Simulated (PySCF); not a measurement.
# C3H8SeSi: core binding energies at several levels of theory

How much do the core binding energies of C3H8SeSi (`[SiH3][Se]C1CC1`) depend on the level of theory, and what does each level cost?

The runs use PySCF 2.14.0, with density-fitted response routines of our own; the level of theory stands in each step. All values are computed, except where a source is named. Atoms are numbered from 0 throughout.

### Step 1. The molecule as given

13 atoms, charge 0, multiplicity 1; geometry from: GFN2-xTB. The atoms were then displaced at random by about 0.01 Å, so the start is not that level's minimum.

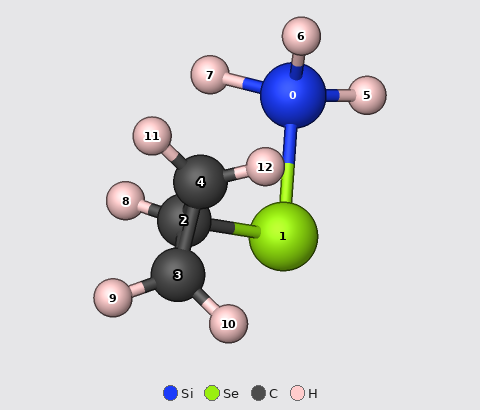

The starting geometry (silicon blue, selenium green, carbon dark grey, hydrogen pink), atoms numbered.

### Step 2. Relaxing the molecule at PBE0-D3(BJ)/def2-SVP

The job: settings as JSON, then the geometry in Å.

```
{"job": {"xc": "PBE0", "basis": "def2-SVP", "d3": "d3bj", "grid": 1, "shake": 0.01, "kind": "geom"}, "charge": 0, "multiplicity": 1}
Si     2.482600    -0.196220    -0.432890
Se     0.516700    -1.152630    -1.113570
C     -0.712910     0.211500    -0.435570
C     -2.044550    -0.173640    -0.026770
C     -1.078740     0.202830     1.008240
H      3.490830    -1.126090    -0.797710
H      2.404430     0.066760     1.002820
H      2.631760     1.105050    -1.148500
H     -0.548770     1.170730    -0.905260
H     -2.888440     0.500860    -0.241870
H     -2.359400    -1.221690    -0.085070
H     -1.175890     1.161250     1.527140
H     -0.711810    -0.565590     1.638690
```

Started as:

```console
$ OMP_NUM_THREADS=1 python probes_run.py task.json out
```

This one command runs all jobs of the session in turn.

Output:

```text
step   0  E = -2809.14336987  max force = 0.049911
step   1  E = -2809.15051984  max force = 0.008179
step   2  E = -2809.15087656  max force = 0.003040
step   3  E = -2809.15095760  max force = 0.000841
step   4  E = -2809.15098344  max force = 0.000650
step   5  E = -2809.15100146  max force = 0.000548
step   6  E = -2809.15100501  max force = 0.000424
optimisation converged
```

Wall time 80 s (1 thread of Arm Neoverse V1, shared host); peak memory 0.51 GiB.

The steps of the relaxation:

| step | energy from step 0 (eV) | largest force component (eV/Å) |
| --- | --- | --- |
| 0 | 0.0000 | 2.5665 |
| 1 | -0.1946 | 0.4206 |
| 2 | -0.2043 | 0.1563 |
| 3 | -0.2065 | 0.0432 |
| 4 | -0.2072 | 0.0334 |
| 5 | -0.2077 | 0.0282 |
| 6 | -0.2078 | 0.0218 |

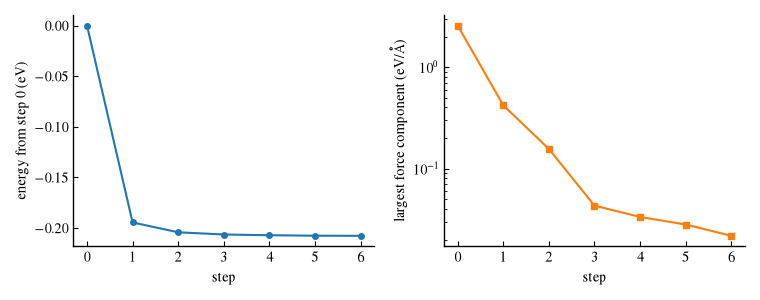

Energy and largest force along the relaxation.

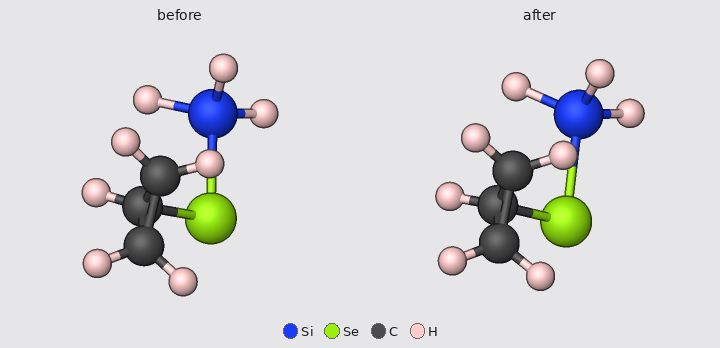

Before and after, at one scale.

Distances of close pairs at the start and the end, largest changes first:

| bond | before (Å) | after (Å) | change (Å) |
| --- | --- | --- | --- |
| Si0–H5 | 1.419 | 1.492 | +0.073 |
| C2–C3 | 1.445 | 1.498 | +0.053 |
| C4–H12 | 1.060 | 1.094 | +0.034 |
| C3–C4 | 1.465 | 1.498 | +0.033 |
| Si0–H6 | 1.462 | 1.495 | +0.033 |
| Se1–C2 | 1.958 | 1.936 | -0.022 |
| C2–H8 | 1.081 | 1.094 | +0.013 |
| Si0–Se1 | 2.290 | 2.278 | -0.012 |

The final coordinates are the input of the step that follows.

| at the end point | value |
| --- | --- |
| point group (found at 0.08 Å tolerance) | C1 |
| rotational constants (GHz, main isotopes) | 4.131, 1.749, 1.318 |
| dipole moment (D) | 1.46 |

### Step 3. Core-electron binding energies: SCAN, X2C

The job: settings as JSON, then the geometry in Å.

```
{"job": {"kind": "xps"}, "charge": 0, "multiplicity": 1}
Si     2.267178    -0.377228    -0.333949
Se     0.349534    -1.170899    -1.273394
C     -0.790894     0.232817    -0.583501
C     -2.157821    -0.136921    -0.094535
C     -1.112498     0.311772     0.880064
H      3.356652    -1.308115    -0.751030
H      2.166249    -0.349295     1.156932
H      2.574242     1.005419    -0.811593
H     -0.690998     1.173100    -1.133368
H     -2.980738     0.540813    -0.337008
H     -2.430754    -1.195617    -0.094536
H     -1.199775     1.306574     1.325744
H     -0.672448    -0.443946     1.536801
```

With the program's defaults for keys left out, this is: delta-SCF UKS SCAN, pcX-2 on the ionised atom, pcseg-1 elsewhere, spin-free X2C.

Output:

```text
ground state, core basis on atom 0 (Si), 169 functions
  cycle   1  E = -2832.60715738  |g| = 3.71e-01
  cycle   2  E = -2832.57409501  |g| = 5.00e-01
  cycle   3  E = -2832.64653838  |g| = 6.92e-02
  cycle   4  E = -2832.64769924  |g| = 3.87e-02
  cycle   5  E = -2832.64811419  |g| = 9.04e-03
  cycle   6  E = -2832.64813443  |g| = 3.03e-03
  cycle   7  E = -2832.64813882  |g| = 7.06e-04
  cycle   8  E = -2832.64813855  |g| = 3.42e-04
  E(ground) = -2832.65279536 Eh
hole in Si 1s of atom 0
  cycle   1  E = -2763.70691374  |g| = 4.35e+00
  cycle   2  E = -2763.21108446  |g| = 2.36e+00
  cycle   3  E = -2763.84693630  |g| = 1.09e+00
  cycle   4  E = -2764.64821457  |g| = 4.38e-01
  cycle   5  E = -2764.76421050  |g| = 1.48e-01
  cycle   6  E = -2764.77328640  |g| = 6.92e-02
  cycle   7  E = -2764.77564929  |g| = 2.15e-02
  cycle   8  E = -2764.77591819  |g| = 6.53e-03
  cycle   9  E = -2764.77593987  |g| = 2.04e-03
  cycle  10  E = -2764.77594024  |g| = 6.80e-04
  cycle  11  E = -2764.77594312  |g| = 3.06e-04
  E(ion) = -2764.78856734 Eh   <S^2> = 0.7529   hole on atom = 1.000   binding energy = 1846.680 eV
hole in Si 2p of atom 0
  cycle   1  E = -2828.36586069  |g| = 1.23e+00
  cycle   2  E = -2827.84374897  |g| = 1.35e+00
  cycle   3  E = -2828.54205467  |g| = 4.56e-01
  cycle   4  E = -2828.68700433  |g| = 1.46e-01
  cycle   5  E = -2828.69782193  |g| = 6.13e-02
  cycle   6  E = -2828.69981292  |g| = 1.95e-02
  cycle   7  E = -2828.70001168  |g| = 5.83e-03
  cycle   8  E = -2828.70003473  |g| = 2.40e-03
  cycle   9  E = -2828.70003553  |g| = 6.08e-04
  cycle  10  E = -2828.70003436  |g| = 3.10e-04
  E(ion) = -2828.71632847 Eh   <S^2> = 0.7537   hole on atom = 1.002   binding energy = 107.117 eV
  2p3/2 = 106.878 eV   2p1/2 = 107.502 eV
ground state, core basis on atom 2 (C), 158 functions
  cycle   1  E = -2832.55802301  |g| = 6.00e-02
  cycle   2  E = -2832.55804038  |g| = 2.05e-02
  cycle   3  E = -2832.55808167  |g| = 1.75e-02
  cycle   4  E = -2832.55817869  |g| = 4.52e-03
  cycle   5  E = -2832.55818183  |g| = 8.14e-04
  cycle   6  E = -2832.55818430  |g| = 2.19e-04
  E(ground) = -2832.60435405 Eh
hole in C 1s of atom 2
  cycle   1  E = -2821.27157975  |g| = 1.52e+00
  cycle   2  E = -2819.95621140  |g| = 2.19e+00
  cycle   3  E = -2821.77397634  |g| = 4.32e-01
  cycle   4  E = -2821.84734017  |g| = 1.72e-01
  cycle   5  E = -2821.86298949  |g| = 3.33e-02
  cycle   6  E = -2821.86368307  |g| = 8.74e-03
  cycle   7  E = -2821.86373412  |g| = 4.35e-03
  cycle   8  E = -2821.86374891  |g| = 1.92e-03
  cycle   9  E = -2821.86375190  |g| = 9.87e-04
  cycle  10  E = -2821.86375230  |g| = 3.25e-04
  E(ion) = -2821.90896816 Eh   <S^2> = 0.7752   hole on atom = 1.000   binding energy = 291.036 eV
ground state, core basis on atom 3 (C), 158 functions
  cycle   1  E = -2832.55650225  |g| = 5.72e-02
  cycle   2  E = -2832.55643437  |g| = 2.19e-02
  cycle   3  E = -2832.55637833  |g| = 2.64e-02
  cycle   4  E = -2832.55655579  |g| = 2.66e-03
  cycle   5  E = -2832.55655995  |g| = 5.09e-04
  cycle   6  E = -2832.55655680  |g| = 7.04e-05
  E(ground) = -2832.60264769 Eh
hole in C 1s of atom 3
  cycle   1  E = -2821.29660242  |g| = 1.51e+00
  cycle   2  E = -2820.30049321  |g| = 2.01e+00
  cycle   3  E = -2821.79939450  |g| = 3.81e-01
  cycle   4  E = -2821.84886098  |g| = 1.94e-01
  cycle   5  E = -2821.86766527  |g| = 8.39e-02
  cycle   6  E = -2821.87100876  |g| = 1.84e-02
  cycle   7  E = -2821.87121029  |g| = 5.70e-03
  cycle   8  E = -2821.87124091  |g| = 1.72e-03
  cycle   9  E = -2821.87124457  |g| = 8.61e-04
  cycle  10  E = -2821.87124486  |g| = 3.14e-04
  E(ion) = -2821.91628052 Eh   <S^2> = 0.7708   hole on atom = 1.000   binding energy = 290.791 eV
```

Wall time 30 s (1 thread of Arm Neoverse V1, shared host); peak memory 0.51 GiB.

The holes in one table. −ε is the ground-state orbital energy:

| hole | stands for | environment | ΔSCF (eV; 2p as the shell's mean) | −ε (eV) | ⟨S²⟩ |
| --- | --- | --- | --- | --- | --- |
| Si1s on Si0 | Si0 | silicon bonded to Se, 3 H | 1846.68 | 1793.8 | 0.753 |
| Si2p on Si0 | Si0 | silicon bonded to Se, 3 H | 107.09 | 96.6 | 0.754 |
| C1s on C2 | C2 | three-membered-ring carbon | 291.04 | 274.8 | 0.775 |
| C1s on C3 | C3, C4 | three-membered-ring carbon | 290.79 | 274.1 | 0.771 |

Each hole run stands for the others of its class of like atoms.

With the spin-orbit splitting: Si0 2p3/2 106.88, 2p1/2 107.50 eV. The table gives each 2p level as the mean over the whole 2p shell (two parts 2p3/2, one part 2p1/2), which differs a little from the single hole in the log.

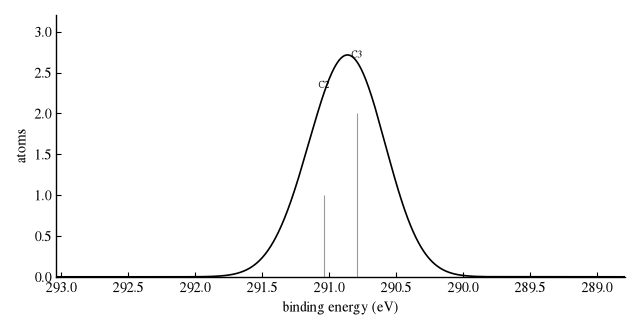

The C1s photoelectron lines, weighted by the number of atoms. Lines are broadened to a width of 0.60 eV (Gaussian).

### Step 4. Core-electron binding energies: B3LYP, X2C

Same as in step 3 but for these lines:

```diff
@@ -1,2 +1,2 @@
-{"job": {"kind": "xps"}, "charge": 0, "multiplicity": 1}
+{"job": {"kind": "xps", "xc": "B3LYP"}, "charge": 0, "multiplicity": 1}
 Si     2.267178    -0.377228    -0.333949
```

Level: delta-SCF UKS B3LYP, pcX-2 on the ionised atom, pcseg-1 elsewhere, spin-free X2C.

Output:

```text
ground state, core basis on atom 0 (Si), 169 functions
  cycle   1  E = -2832.60850472  |g| = 2.95e-01
  cycle   2  E = -2832.60150196  |g| = 3.42e-01
  cycle   3  E = -2832.63459212  |g| = 3.72e-02
  cycle   4  E = -2832.63490128  |g| = 2.12e-02
  cycle   5  E = -2832.63501972  |g| = 6.05e-03
  cycle   6  E = -2832.63503011  |g| = 1.60e-03
  cycle   7  E = -2832.63502855  |g| = 3.01e-04
  E(ground) = -2832.63782433 Eh
hole in Si 1s of atom 0
  cycle   1  E = -2763.73195442  |g| = 4.39e+00
  cycle   2  E = -2763.71527780  |g| = 2.17e+00
  cycle   3  E = -2764.30324361  |g| = 8.59e-01
  cycle   4  E = -2764.72835911  |g| = 3.70e-01
  cycle   5  E = -2764.81678713  |g| = 9.21e-02
  cycle   6  E = -2764.82035386  |g| = 4.03e-02
  cycle   7  E = -2764.82114872  |g| = 1.08e-02
  cycle   8  E = -2764.82121563  |g| = 2.55e-03
  cycle   9  E = -2764.82121873  |g| = 5.61e-04
  cycle  10  E = -2764.82121998  |g| = 2.31e-04
  E(ion) = -2764.82400701 Eh   <S^2> = 0.7521   hole on atom = 1.000   binding energy = 1845.308 eV
hole in Si 2p of atom 0
  cycle   1  E = -2828.36071676  |g| = 1.23e+00
  cycle   2  E = -2828.13908755  |g| = 1.17e+00
  cycle   3  E = -2828.62437186  |g| = 3.22e-01
  cycle   4  E = -2828.69363502  |g| = 1.01e-01
  cycle   5  E = -2828.69911136  |g| = 3.95e-02
  cycle   6  E = -2828.69992143  |g| = 9.45e-03
  cycle   7  E = -2828.69996768  |g| = 2.14e-03
  cycle   8  E = -2828.69997109  |g| = 8.97e-04
  cycle   9  E = -2828.69997116  |g| = 2.71e-04
  E(ion) = -2828.70283088 Eh   <S^2> = 0.7536   hole on atom = 1.002   binding energy = 107.077 eV
  2p3/2 = 106.833 eV   2p1/2 = 107.452 eV
ground state, core basis on atom 2 (C), 158 functions
  cycle   1  E = -2832.57134428  |g| = 4.62e-02
  cycle   2  E = -2832.57124006  |g| = 3.17e-02
  cycle   3  E = -2832.57140279  |g| = 2.01e-02
  cycle   4  E = -2832.57150406  |g| = 3.11e-03
  cycle   5  E = -2832.57150561  |g| = 3.92e-04
  E(ground) = -2832.57423523 Eh
hole in C 1s of atom 2
  cycle   1  E = -2821.28999603  |g| = 1.53e+00
  cycle   2  E = -2820.22170726  |g| = 2.10e+00
  cycle   3  E = -2821.81995251  |g| = 3.42e-01
  cycle   4  E = -2821.86746552  |g| = 1.17e-01
  cycle   5  E = -2821.87459995  |g| = 1.86e-02
  cycle   6  E = -2821.87480830  |g| = 3.79e-03
  cycle   7  E = -2821.87481647  |g| = 2.01e-03
  cycle   8  E = -2821.87481933  |g| = 7.22e-04
  cycle   9  E = -2821.87482081  |g| = 2.93e-04
  E(ion) = -2821.87750413 Eh   <S^2> = 0.7638   hole on atom = 1.000   binding energy = 291.073 eV
ground state, core basis on atom 3 (C), 158 functions
  cycle   1  E = -2832.57040320  |g| = 4.38e-02
  cycle   2  E = -2832.57035222  |g| = 2.28e-02
  cycle   3  E = -2832.57040020  |g| = 1.75e-02
  cycle   4  E = -2832.57047234  |g| = 2.14e-03
  cycle   5  E = -2832.57047350  |g| = 3.63e-04
  E(ground) = -2832.57291526 Eh
hole in C 1s of atom 3
  cycle   1  E = -2821.31451424  |g| = 1.52e+00
  cycle   2  E = -2820.61492822  |g| = 1.86e+00
  cycle   3  E = -2821.84169768  |g| = 2.94e-01
  cycle   4  E = -2821.87469041  |g| = 1.07e-01
  cycle   5  E = -2821.88023869  |g| = 4.41e-02
  cycle   6  E = -2821.88118053  |g| = 8.72e-03
  cycle   7  E = -2821.88122879  |g| = 1.86e-03
  cycle   8  E = -2821.88123191  |g| = 9.90e-04
  cycle   9  E = -2821.88123437  |g| = 4.60e-04
  E(ion) = -2821.88367232 Eh   <S^2> = 0.7605   hole on atom = 1.000   binding energy = 290.869 eV
```

It took 43 s on 1 thread of Arm Neoverse V1, shared host; peak memory 0.66 GiB.

The holes in one table. −ε is the ground-state orbital energy:

| hole | stands for | environment | ΔSCF (eV; 2p as the shell's mean) | −ε (eV) | ⟨S²⟩ |
| --- | --- | --- | --- | --- | --- |
| Si1s on Si0 | Si0 | silicon bonded to Se, 3 H | 1845.31 | 1803.3 | 0.752 |
| Si2p on Si0 | Si0 | silicon bonded to Se, 3 H | 107.04 | 99.2 | 0.754 |
| C1s on C2 | C2 | three-membered-ring carbon | 291.07 | 278.1 | 0.764 |
| C1s on C3 | C3, C4 | three-membered-ring carbon | 290.87 | 277.4 | 0.761 |

Each hole run stands for the others of its class of like atoms.

With the spin-orbit splitting: Si0 2p3/2 106.83, 2p1/2 107.45 eV. The table gives each 2p level as the mean over the whole 2p shell (two parts 2p3/2, one part 2p1/2), which differs a little from the single hole in the log.

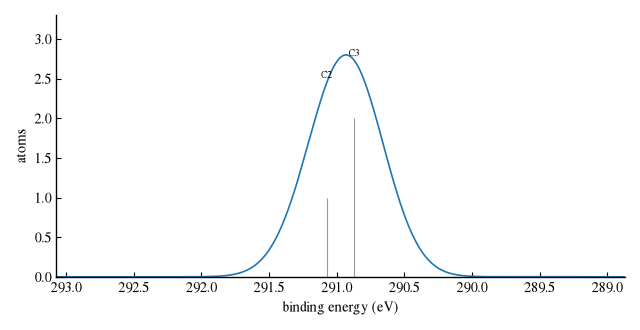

The C1s photoelectron lines, weighted by the number of atoms. Lines are broadened to a width of 0.60 eV (Gaussian).

### Step 5. Core holes by ΔSCF: PBE0, X2C

Same as in step 4 but for these lines:

```diff
@@ -1,2 +1,2 @@
-{"job": {"kind": "xps", "xc": "B3LYP"}, "charge": 0, "multiplicity": 1}
+{"job": {"kind": "xps", "xc": "PBE0"}, "charge": 0, "multiplicity": 1}
 Si     2.267178    -0.377228    -0.333949
```

With the program's defaults for keys left out, this is: delta-SCF UKS PBE0, pcX-2 on the ionised atom, pcseg-1 elsewhere, spin-free X2C.

Output:

```text
ground state, core basis on atom 0 (Si), 169 functions
  cycle   1  E = -2831.99520514  |g| = 2.59e-01
  cycle   2  E = -2831.99522018  |g| = 2.68e-01
  cycle   3  E = -2832.01559936  |g| = 2.83e-02
  cycle   4  E = -2832.01579079  |g| = 1.40e-02
  cycle   5  E = -2832.01584653  |g| = 3.81e-03
  cycle   6  E = -2832.01585009  |g| = 1.23e-03
  cycle   7  E = -2832.01585016  |g| = 2.56e-04
  E(ground) = -2832.01789843 Eh
hole in Si 1s of atom 0
  cycle   1  E = -2763.14312889  |g| = 4.38e+00
  cycle   2  E = -2763.33387173  |g| = 2.00e+00
  cycle   3  E = -2763.85508584  |g| = 7.44e-01
  cycle   4  E = -2764.16918422  |g| = 3.04e-01
  cycle   5  E = -2764.22944523  |g| = 6.90e-02
  cycle   6  E = -2764.23149419  |g| = 2.84e-02
  cycle   7  E = -2764.23189621  |g| = 7.25e-03
  cycle   8  E = -2764.23192483  |g| = 1.77e-03
  cycle   9  E = -2764.23192746  |g| = 4.32e-04
  E(ion) = -2764.23396511 Eh   <S^2> = 0.7521   hole on atom = 1.000   binding energy = 1844.495 eV
hole in Si 2p of atom 0
  cycle   1  E = -2827.75381360  |g| = 1.22e+00
  cycle   2  E = -2827.63724001  |g| = 1.06e+00
  cycle   3  E = -2828.03435354  |g| = 2.83e-01
  cycle   4  E = -2828.08766315  |g| = 8.36e-02
  cycle   5  E = -2828.09144995  |g| = 3.14e-02
  cycle   6  E = -2828.09195910  |g| = 7.10e-03
  cycle   7  E = -2828.09198753  |g| = 1.74e-03
  cycle   8  E = -2828.09198823  |g| = 7.96e-04
  cycle   9  E = -2828.09199028  |g| = 2.75e-04
  E(ion) = -2828.09409427 Eh   <S^2> = 0.7545   hole on atom = 1.002   binding energy = 106.772 eV
  2p3/2 = 106.530 eV   2p1/2 = 107.147 eV
ground state, core basis on atom 2 (C), 158 functions
  cycle   1  E = -2831.95413867  |g| = 6.05e-02
  cycle   2  E = -2831.95406254  |g| = 2.79e-02
  cycle   3  E = -2831.95408660  |g| = 2.60e-02
  cycle   4  E = -2831.95426115  |g| = 1.93e-03
  cycle   5  E = -2831.95426115  |g| = 1.76e-04
  E(ground) = -2831.95629898 Eh
hole in C 1s of atom 2
  cycle   1  E = -2820.68935449  |g| = 1.53e+00
  cycle   2  E = -2819.80754223  |g| = 1.97e+00
  cycle   3  E = -2821.22097785  |g| = 3.33e-01
  cycle   4  E = -2821.26767042  |g| = 1.01e-01
  cycle   5  E = -2821.27306110  |g| = 1.61e-02
  cycle   6  E = -2821.27322007  |g| = 3.84e-03
  cycle   7  E = -2821.27323395  |g| = 2.12e-03
  cycle   8  E = -2821.27323892  |g| = 8.18e-04
  cycle   9  E = -2821.27324160  |g| = 2.71e-04
  E(ion) = -2821.27522438 Eh   <S^2> = 0.7687   hole on atom = 1.000   binding energy = 290.647 eV
ground state, core basis on atom 3 (C), 158 functions
  cycle   1  E = -2831.95240438  |g| = 5.98e-02
  cycle   2  E = -2831.95235428  |g| = 2.34e-02
  cycle   3  E = -2831.95235938  |g| = 2.25e-02
  cycle   4  E = -2831.95248453  |g| = 1.99e-03
  cycle   5  E = -2831.95248688  |g| = 3.20e-04
  E(ground) = -2831.95425348 Eh
hole in C 1s of atom 3
  cycle   1  E = -2820.71651098  |g| = 1.52e+00
  cycle   2  E = -2820.19255420  |g| = 1.72e+00
  cycle   3  E = -2821.24648967  |g| = 2.80e-01
  cycle   4  E = -2821.27793198  |g| = 8.43e-02
  cycle   5  E = -2821.28133273  |g| = 3.47e-02
  cycle   6  E = -2821.28192272  |g| = 7.30e-03
  cycle   7  E = -2821.28195705  |g| = 2.06e-03
  cycle   8  E = -2821.28196292  |g| = 1.07e-03
  cycle   9  E = -2821.28196452  |g| = 4.57e-04
  E(ion) = -2821.28373308 Eh   <S^2> = 0.7639   hole on atom = 1.000   binding energy = 290.360 eV
```

Run time: 41 s. Hardware: 1 thread of Arm Neoverse V1, shared host; peak memory 0.64 GiB.

The holes in one table. −ε is the ground-state orbital energy:

| hole | stands for | environment | ΔSCF (eV; 2p as the shell's mean) | −ε (eV) | ⟨S²⟩ |
| --- | --- | --- | --- | --- | --- |
| Si1s on Si0 | Si0 | silicon bonded to Se, 3 H | 1844.49 | 1807.1 | 0.752 |
| Si2p on Si0 | Si0 | silicon bonded to Se, 3 H | 106.74 | 100.0 | 0.754 |
| C1s on C2 | C2 | three-membered-ring carbon | 290.65 | 279.6 | 0.769 |
| C1s on C3 | C3, C4 | three-membered-ring carbon | 290.36 | 278.8 | 0.764 |

Each hole run stands for the others of its class of like atoms.

With the spin-orbit splitting: Si0 2p3/2 106.53, 2p1/2 107.15 eV. The table gives each 2p level as the mean over the whole 2p shell (two parts 2p3/2, one part 2p1/2), which differs a little from the single hole in the log.

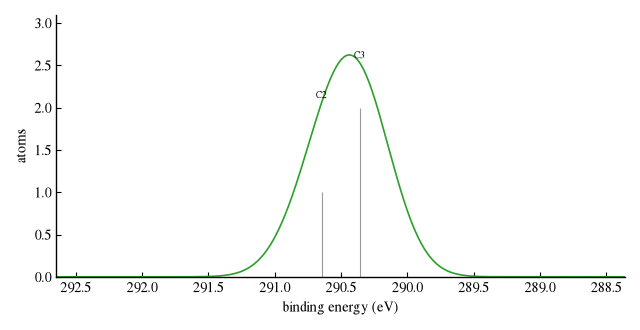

The C1s photoelectron lines, weighted by the number of atoms. Lines are broadened to a width of 0.60 eV (Gaussian).

(Part 1 of 3 ends here.)
